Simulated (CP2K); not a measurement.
**A workflow on C2H4BCl (SMILES B/C=C\Cl)**

We compute a geometry optimisation (GFN2-xTB), then the harmonic vibrations of C2H4BCl. 

Program for the calculation: CP2K 2026.2.

2 further runs of the same task are left out: 2 set aside as unsound or not needed.

## (1) The structure to begin with

C2H4BCl has 8 atoms, charge 0, and is taken as a singlet. As SMILES, `B/C=C\Cl`. All atoms were displaced at random from a relaxed shape. The run starts from this shape.

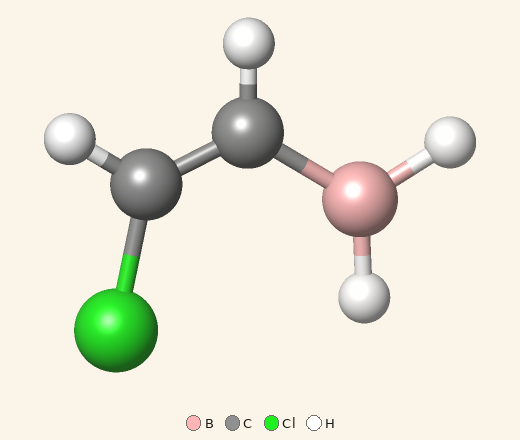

The structure, seen from a chosen angle (boron pink, carbon grey, chlorine green, hydrogen white).

## (2) A geometry optimisation at GFN2-xTB (run 1)

Contents of molecule.xyz:

```xyz
8

B      0.710688     0.841747     0.727928
C     -0.561177     0.250642     0.034257
C     -0.527498    -0.851790    -0.700737
Cl     0.869328    -1.830465    -1.055431
H      1.791990     0.412858     0.624845
H      0.554851     1.858975     1.410154
H     -1.499948     0.703115     0.133287
H     -1.385749    -1.245602    -1.185560
```

Contents of job.inp:

```
&GLOBAL
  PROJECT_NAME job
  RUN_TYPE GEO_OPT
  PRINT_LEVEL LOW
&END GLOBAL
&MOTION
  &GEO_OPT
    OPTIMIZER BFGS
    MAX_ITER 100
    MAX_FORCE 1.0E-04
    RMS_FORCE 6.7E-05
  &END GEO_OPT
  # extra output
  &PRINT
    &TRAJECTORY
      &EACH
        GEO_OPT 1
      &END EACH
    &END TRAJECTORY
    &FORCES ON
      &EACH
        GEO_OPT 1
      &END EACH
    &END FORCES
    &RESTART OFF
    &END RESTART
    &RESTART_HISTORY OFF
    &END RESTART_HISTORY
  &END PRINT
&END MOTION
&FORCE_EVAL
  METHOD QUICKSTEP
  &DFT
    CHARGE 0
    MULTIPLICITY 1
    &QS
      METHOD XTB
      EPS_DEFAULT 1.0E-10
      &XTB
        GFN_TYPE TBLITE
        &TBLITE
          METHOD GFN2
        &END TBLITE
        CHECK_ATOMIC_CHARGES F
      &END XTB
    &END QS
    # no periodic images
    &POISSON
      PERIODIC NONE
      POISSON_SOLVER ANALYTIC
    &END POISSON
    # self-consistent field
    &SCF
      SCF_GUESS ATOMIC
      EPS_SCF 1.0E-07
      MAX_SCF 150
      ADDED_MOS 8
      &DIAGONALIZATION
        ALGORITHM STANDARD
      &END DIAGONALIZATION
      &MIXING
        METHOD DIRECT_P_MIXING
        ALPHA 0.4
      &END MIXING
    &END SCF
    # extra output
    &PRINT
      &MOMENTS
        PERIODIC F
        REFERENCE COM
        MAX_MOMENT 1
      &END MOMENTS
      &MULLIKEN OFF
      &END MULLIKEN
      &HIRSHFELD OFF
      &END HIRSHFELD
    &END PRINT
  &END DFT
  # atoms, cell and kinds
  &SUBSYS
    # box in angstrom
    &CELL
      ABC [angstrom] 19.3 19.7 18.6
      PERIODIC NONE
    &END CELL
    &TOPOLOGY
      COORD_FILE_NAME molecule.xyz
      COORD_FILE_FORMAT XYZ
      &CENTER_COORDINATES
      &END CENTER_COORDINATES
    &END TOPOLOGY
  &END SUBSYS
&END FORCE_EVAL
```

Started as:

```console
$ OMP_NUM_THREADS=1 cp2k.psmp job.inp > job.out
```

Standard output:

```text
CP2K| version string:                                       CP2K version 2026.2
[...]
 GLOBAL| Method name                                                        CP2K
[...]
 GLOBAL| Run type                                                        GEO_OPT
[...]
                             - Atoms:                                          8
[...]
                             - Spherical basis functions:                     25
[...]
 Number of electrons:                                                         22
[...]
  *** SCF run converged in    17 steps ***
[...]
 ENERGY| Total FORCE_EVAL ( QS ) energy [hartree]            -12.053829151646575
[...]
 OPT| Step number                                                              0
[...]
 OPT| Total energy [hartree]                                      -12.0538291516
[...]
 OPT| Step number                                                              9
[...]
 OPT| Total energy [hartree]                                      -12.0584274191
[...]
 OPT| Step number                                                             10
[...]
 OPT| Total energy [hartree]                                      -12.0584274639
[...]
 ***                    GEOMETRY OPTIMIZATION COMPLETED                      ***
[...]
  *** SCF run converged in     1 steps ***
[...]
  Fermi energy:                                                -0.32746088047031
[...]
 TB_DIPOLE| Moment [Debye]         -1.33148034       0.55313455       0.07399248
 TB_DIPOLE| Derivative [a.u.]       0.00000000       0.00000000       0.00000000
 ENERGY| Total FORCE_EVAL ( QS ) energy [hartree]            -12.058427463897152
[...]
```

Run time: 0.54 s. Hardware: 1 thread of Arm Neoverse V1, shared host.

Steps, from the record of the run:

| step | energy from the first frame kept (eV) | largest force (eV/Å) |
| --- | --- | --- |
| 1 | 0.0000 | 0.7278 |
| 2 | -0.0159 | 0.2662 |
| 3 | -0.0174 | 0.1615 |
| 4 | -0.0182 | 0.0370 |
| 5 | -0.0183 | 0.0165 |
| 6 | -0.0183 | 0.0133 |
| 7 | -0.0183 | 0.0129 |
| 8 | -0.0183 | 0.0142 |
| 9 | -0.0183 | 0.0072 |
| 10 | -0.0183 | 0.0012 |
| 11 | -0.0183 | 0.0012 |

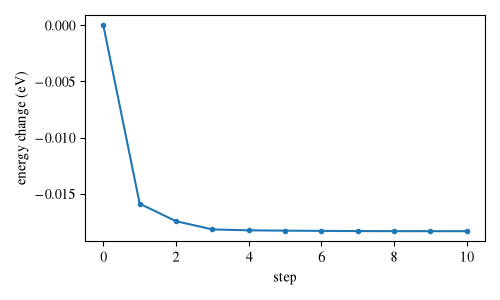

Energy along the run.

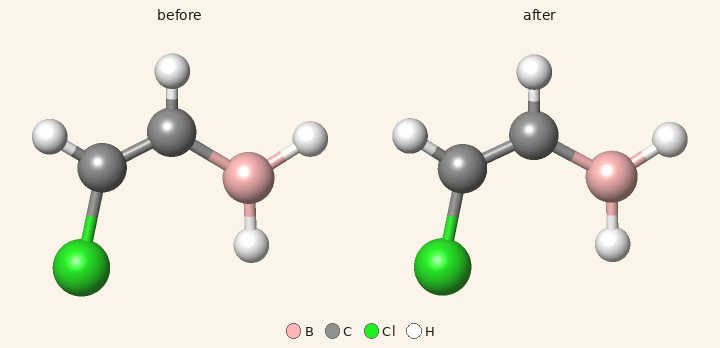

Before and after, at one scale.

After the run. Bond lengths: B1–C2 1.542 Å, C2–C3 1.338 Å, C3–Cl4 1.707 Å, B1–H5 1.168 Å, B1–H6 1.169 Å, C2–H7 1.085 Å, C3–H8 1.083 Å. Angles: B1–C2–C3 127.2°, C2–C3–Cl4 124.7°, B1–C2–H7 119.1°, C3–C2–H7 113.6°, C2–B1–H5 120.8°, C2–B1–H6 119.2°, C2–C3–H8 123.3°, Cl4–C3–H8 111.9°, H5–B1–H6 120.1°.

## (3) The harmonic vibrations at GFN2-xTB (run 2)

Contents of molecule.xyz:

```xyz
8

B     10.208711    10.714096     9.931371
C      8.994753    10.077350     9.225276
C      8.985291     8.972680     8.470857
Cl    10.357456     8.014883     8.131943
H     11.275234    10.252567     9.818878
H     10.050689    11.670463    10.583945
H      8.020587    10.543946     9.325459
H      8.091545     8.579435     8.002613
```

Contents of qs.inp:

```
&GLOBAL
  PROJECT qs
  RUN_TYPE VIBRATIONAL_ANALYSIS
  PRINT_LEVEL LOW
&END

&FORCE_EVAL
  METHOD QS
  &DFT
    CHARGE 0
    MULTIPLICITY 1
    &QS
      METHOD XTB
      EPS_DEFAULT 1.0E-10
      &XTB
        GFN_TYPE TBLITE
        &TBLITE
          METHOD GFN2
        &END
        CHECK_ATOMIC_CHARGES F
      &END
    &END
    # cluster boundary conditions
    &POISSON
      PERIODIC NONE
      POISSON_SOLVER ANALYTIC
    &END
    # SCF settings
    &SCF
      SCF_GUESS ATOMIC
      EPS_SCF 1.0E-08
      MAX_SCF 150
      ADDED_MOS 8
      &DIAGONALIZATION
        ALGORITHM STANDARD
      &END
      &MIXING
        METHOD DIRECT_P_MIXING
        ALPHA 0.4
      &END
    &END
    &PRINT
      &MOMENTS
        PERIODIC F
        REFERENCE COM
        MAX_MOMENT 1
      &END
      &MULLIKEN OFF
      &END
      &HIRSHFELD OFF
      &END
    &END
  &END
  &SUBSYS
    &CELL
      ABC [angstrom] 19.3 19.7 18.6
      PERIODIC NONE
    &END
    &TOPOLOGY
      COORD_FILE_NAME molecule.xyz
      COORD_FILE_FORMAT XYZ
      &CENTER_COORDINATES
      &END
    &END
  &END
&END

# normal modes by finite differences
&VIBRATIONAL_ANALYSIS
  DX 0.02
  INTENSITIES T
  NPROC_REP 1
  # extra output
  &PRINT
    &PROGRAM_RUN_INFO ON
    &END
  &END
&END
```

Started as:

```console
$ OMP_NUM_THREADS=1 cp2k.psmp qs.inp > qs.out
```

Standard output:

```text
CP2K| version string:                                       CP2K version 2026.2
[...]
 GLOBAL| Method name                                                        CP2K
[...]
 GLOBAL| Run type                                           VIBRATIONAL_ANALYSIS
[...]
                             - Atoms:                                          8
[...]
                             - Spherical basis functions:                     25
[...]
  Dipole moment [Debye]
    X=   -0.00320837 Y=   -0.00432091 Z=    0.00011762     Total=     0.00538310
 VIB|
[...]
 VIB|Frequency (cm^-1)  6.4262071781E+01    2.1619373573E+02    3.0738336721E+02
 VIB|IR int (KM/Mole)   1.5380198652E-01    3.9598910135E-01    5.3801276261E-01
[...]
 VIB|Frequency (cm^-1)  1.3064958834E+03    1.5851481654E+03    2.6540558218E+03
 VIB|IR int (KM/Mole)   3.9798952711E+01    2.0339566994E+02    1.4721064446E+02
[...]
 VIB|Frequency (cm^-1)  2.6916926781E+03    3.0225011491E+03    3.0360138543E+03
 VIB|IR int (KM/Mole)   1.3527294004E+02    1.4326483345E+01    5.3077987576E+01
[...]
```

Run time: 1.7 s. Hardware: 1 thread of Arm Neoverse V1, shared host.

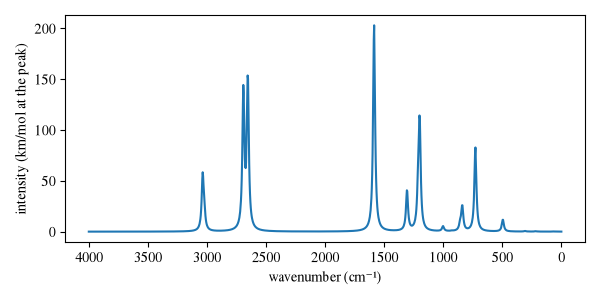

Harmonic infrared spectrum, unscaled, lines broadened by 10 cm⁻¹.

## (4) Summary of results

| quantity | value |
| --- | --- |
| run 1, GFN2-xTB: total energy at the end | -12.05843 Eh |
| run 1, GFN2-xTB: dipole moment (from atomic charges alone) | 1.44 D |
| run 2, GFN2-xTB: lowest harmonic wavenumber | 64 cm⁻¹ |
| run 2, GFN2-xTB: highest harmonic wavenumber | 3036 cm⁻¹ |
| run 2, GFN2-xTB: zero-point energy | 136.8 kJ/mol |

What this shows: The dipole (run 1, GFN2-xTB) comes from point charges on the atoms alone, without atomic dipoles, so it is partial. The optimisation (run 1, GFN2-xTB) took 10 steps and changed the energy by -0.125 eV. All 18 modes (run 2, GFN2-xTB) are real, so the shape is a minimum at this level.
